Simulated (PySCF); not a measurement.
Consider SnAt (doublet).

```xyz
2

Sn    0.0000    0.0000   -1.8033
At    0.0000    0.0000    1.0297
```

Core potentials replace the inner electrons of Sn and At.

All numbers below come from PBE0/def2-SVPD, non-relativistic Hamiltonian with scalar-relativistic core potentials where named, at a bond length of 2.833 Å (PySCF 2.14.0).

Question: What will maps of the electron density, electron localisation function and spin density show?

Answer: Sn–At (2.83 Å): ρ at the midpoint is about 0.38 e/Å³; the ELF peaks at about 0.60 in the valence shell of At, 1.3 Å from its nucleus, and drops to about 0.20 between the two atoms.
The unpaired spin (1 electron) lies mostly on Sn1 (about 0.9), in electrons by Hirshfeld's partition.

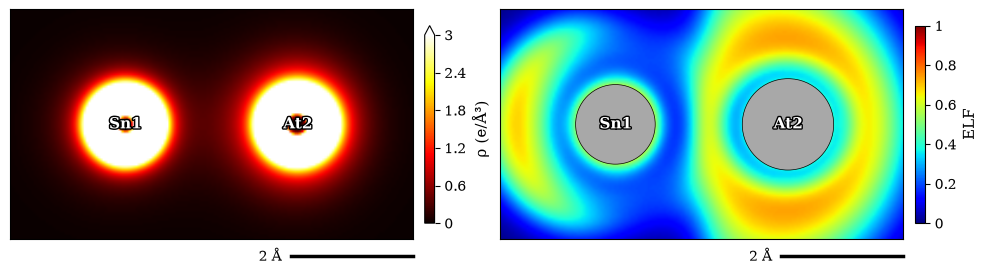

Computed electron density and electron localisation function on a plane that holds the molecular axis, in this order. Grey discs cover the atomic cores in the ELF map. 
